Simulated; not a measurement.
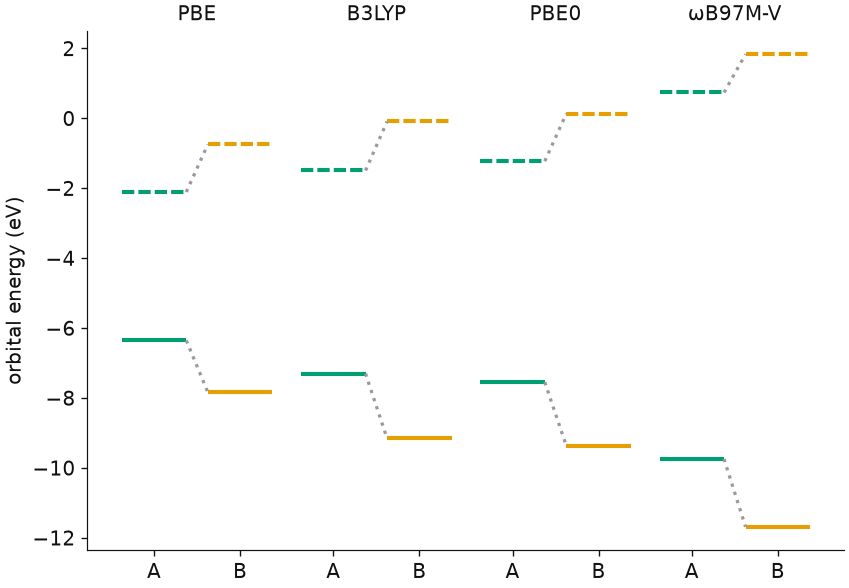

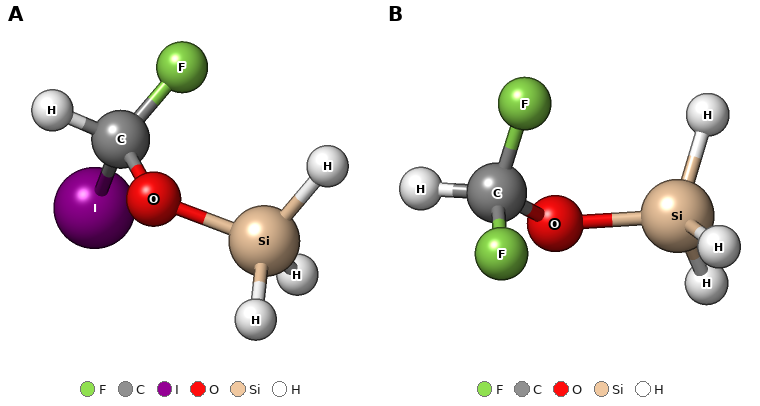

One change: A, CH₄FIOSi (SMILES F[C@@H](I)O[SiH3]), becomes B, CH₄F₂OSi (SMILES FC(F)O[SiH3]). I on C is replaced by F. HOMO (solid) and LUMO (dashed) computed in def2-TZVPP at PBE0-D4/def2-TZVP geometries, both minima by their frequencies, gas phase. Empty levels above zero depend strongly on the basis.

**What does the change do to HOMO and LUMO?**

PBE: the HOMO falls by 1.48 eV, the LUMO rises by 1.36 eV, and the separation goes from 4.25 to 7.09 eV. B3LYP: the HOMO falls by 1.85 eV, the LUMO rises by 1.40 eV, and the separation goes from 5.81 to 9.07 eV. PBE0: the HOMO falls by 1.82 eV, the LUMO rises by 1.36 eV, and the separation goes from 6.32 to 9.50 eV. ωB97M-V: the HOMO falls by 1.94 eV, the LUMO rises by 1.09 eV, and the separation goes from 10.49 to 13.52 eV.

**Do the functionals agree on the effect?**

They agree on the direction for both levels; the HOMO shift lies between −1.94 and −1.48 eV and the LUMO shift between 1.09 and 1.40 eV, while the separations themselves differ by up to 6.4 eV between functionals.

Known limits of this run: core potentials past krypton; spin-orbit coupling is left out, and with I it can shift these values; one conformer of each flexible molecule.
